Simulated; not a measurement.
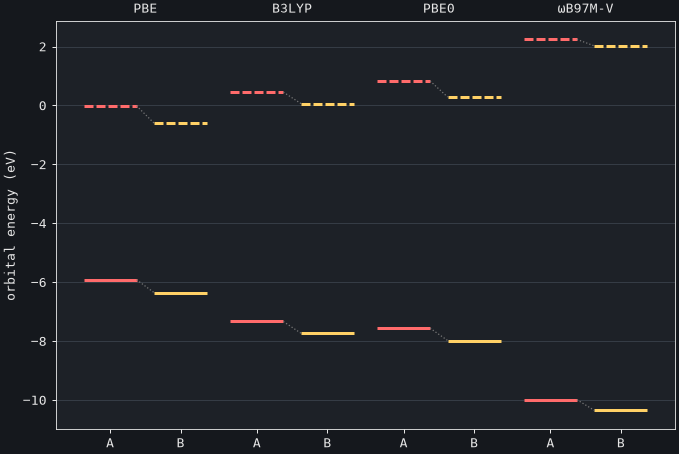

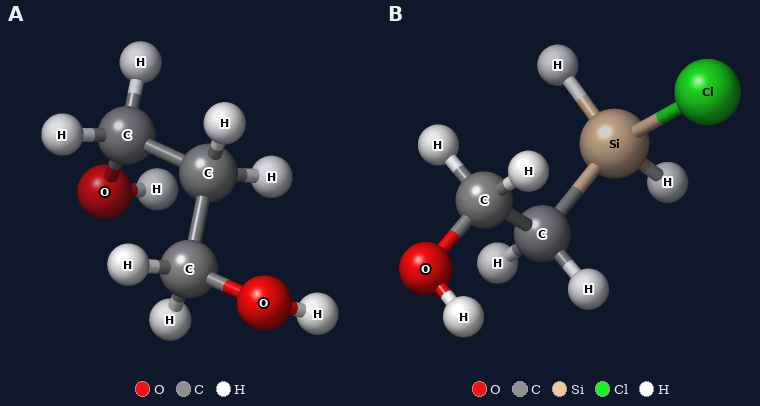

One change: A, C₃H₈O₂ (SMILES OCCCO), becomes B, C₂H₇ClOSi (SMILES OCC[SiH2]Cl). CH₃O (bound through C) on C is replaced by SiH₂Cl (bound through Si). HOMO (solid) and LUMO (dashed) computed in def2-TZVPP at PBE0-D4/def2-TZVP geometries, both minima by their frequencies, gas phase. Empty levels above zero depend strongly on the basis.

> What does the change do to HOMO and LUMO?

PBE: the HOMO falls by 0.44 eV, the LUMO falls by 0.59 eV, and the separation goes from 5.90 to 5.75 eV. B3LYP: the HOMO falls by 0.40 eV, the LUMO falls by 0.39 eV, and the separation goes from 7.79 to 7.79 eV. PBE0: the HOMO falls by 0.42 eV, the LUMO falls by 0.55 eV, and the separation goes from 8.39 to 8.26 eV. ωB97M-V: the HOMO falls by 0.37 eV, the LUMO falls by 0.22 eV, and the separation goes from 12.23 to 12.37 eV.

> Do the functionals agree on the effect?

They agree on the direction for both levels; the HOMO shift lies between −0.44 and −0.37 eV and the LUMO shift between −0.59 and −0.22 eV, while the separations themselves differ by up to 6.6 eV between functionals.

Note: one conformer of each flexible molecule.
